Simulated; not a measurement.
# Emission and its phonon sideband, S = 23.6

A model of a colour centre with displaced harmonic modes; the modes are chosen for illustration and stand for no material. The left panel shows three vibrations and how strongly an electronic transition excites each, the right one the spectrum that follows at 200 K. The transition without any vibration lies at 7.590 eV (dashed).

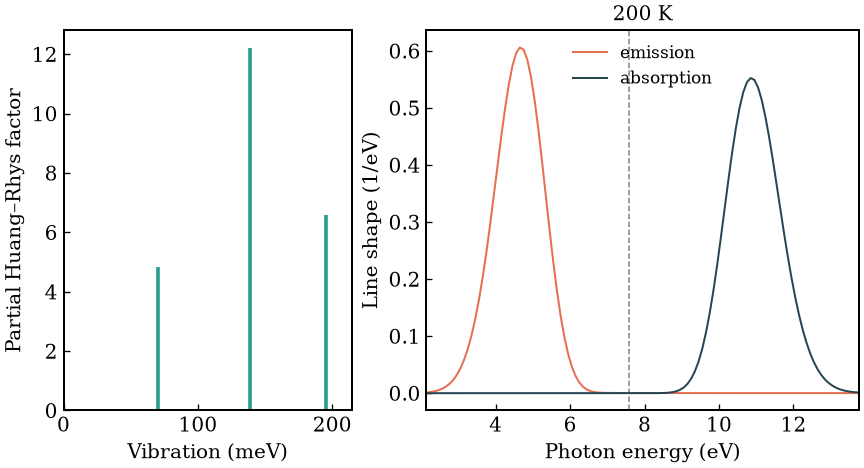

The Huang–Rhys factors add up to 23.61, the mean number of quanta that the transition leaves behind at low temperature. The mode at 138.6 meV carries the largest part of the relaxation energy, which is 3.31 eV in all. At absolute zero the zero-phonon line has a share exp(−23.61) = 5.6 × 10⁻¹¹ of the line shape, before the factor of the photon energy that emission and absorption add, so the spectrum is all sideband. Emission peaks at 4.650 eV and absorption at 10.850 eV, on either side of the zero-phonon line.

Values given without a source come from calculations.

The run (sum-sidebands (post-processing)) took 0.66 s on 1 thread of Arm Neoverse N1, shared host.
